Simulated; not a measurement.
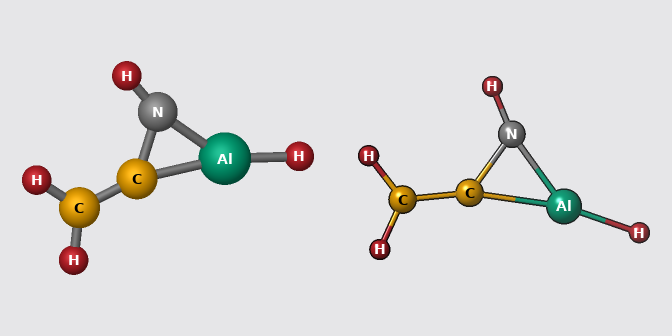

Two views of one molecule.

Question: Count the atoms of each element.

Answer: C2H4AlN, 8 atoms: 2 carbon, 4 hydrogen, 1 aluminium and 1 nitrogen.

Question: Give the symmetry (Schoenflies symbol).

Answer: Cs.

Question: Count the bonded pairs by element.

Answer: 2 C–H, 1 C–C, 1 C–N, 1 Al–H, 1 Al–N, 1 N–H, 1 C–Al. Sticks follow a distance rule.

Question: How many sets of symmetry-equivalent atoms are there?

Answer: 8: 1 C, 1 C, 1 N, 1 Al, 1 H, 1 H, 1 H, 1 H.

The parts below concern this one geometry. Atoms keep their numbers from picture to picture. The geometry was computed by an optimisation with PBE0-D4/def2-TZVP. No frequency run is at hand to confirm it as a minimum.

### Geometry

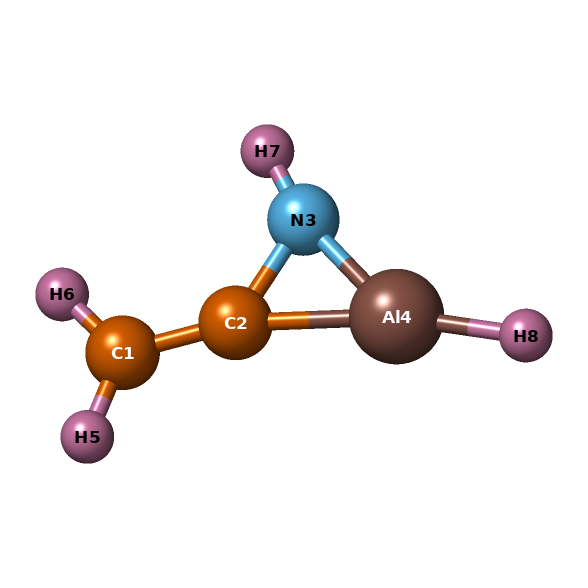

Atoms carry their numbers in the input. No frequency run is at hand to confirm it as a minimum.

List the bonds and their lengths.

```csv
bond,length (Å)
C1–C2,1.328
C1–H5,1.082
C1–H6,1.088
C2–N3,1.428
C2–Al4,1.880
N3–Al4,1.747
N3–H7,1.010
Al4–H8,1.569
```

### Dipole moment

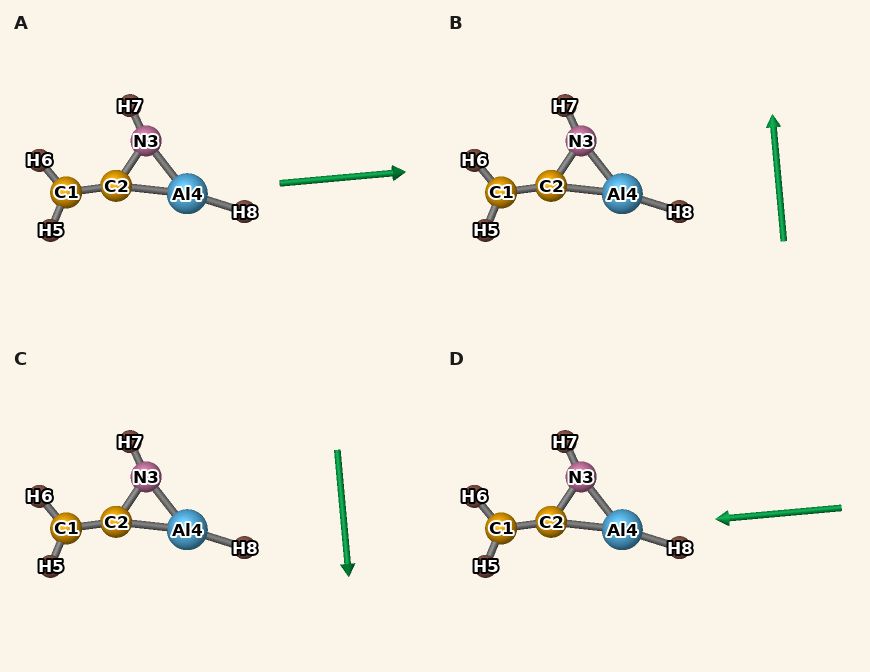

The same molecule four times, each with an arrow. No frequency run is at hand to confirm it as a minimum. Properties computed with RKS PBE0-D4/def2-TZVP.

Question: Which arrow points along the dipole moment, from the negative to the positive end?

Answer: A. The dipole moment is 2.39 D; it points from the side of H5, H6 to the side of H8 (the outermost atoms at the two ends).

### Electronic properties

No frequency run is at hand to confirm it as a minimum. Method: RKS PBE0-D4/def2-TZVPP.

Question: Give the dispersion correction at this level.

Answer: −11.7 kJ/mol.

Question: What is the HOMO energy (Kohn–Sham orbital)?

Answer: −5.62 eV.

Question: Estimate the HOMO–LUMO gap.

Answer: 4.54 eV.

### Charges

The questions are on Mulliken charges. No frequency run is at hand to confirm it as a minimum. Method: RKS PBE0-D4/def2-TZVP.

Question: Which atom carries the highest charge (most positive or least negative)?

Answer: Al4 (0.41 e).

Question: And the lowest?

Answer: C1, N3 (−0.39 e).

Give the Mulliken charges atom by atom.

| atom | value (e) |
| --- | --- |
| C1 | −0.39 |
| C2 | 0.00 |
| N3 | −0.39 |
| Al4 | 0.41 |
| H5 | 0.12 |
| H6 | 0.10 |
| H7 | 0.20 |
| H8 | −0.05 |

Mulliken values depend strongly on the basis set and can even reverse the polarity of a bond.

Wall time of the runs with 8 atoms in the input: PBE0-D4/def2-TZVPP, 3.6 s; PBE0-D4/def2-TZVP, 37 s. They ran on 2 threads of Intel Xeon Platinum 8259CL. Launch command: `dft run in.yaml --threads 2 --pin off --events-out ev --progress --plain --max-ram 4352MiB`. This isn't a like-for-like benchmark. The hosts were shared with other jobs. The program was a development build.
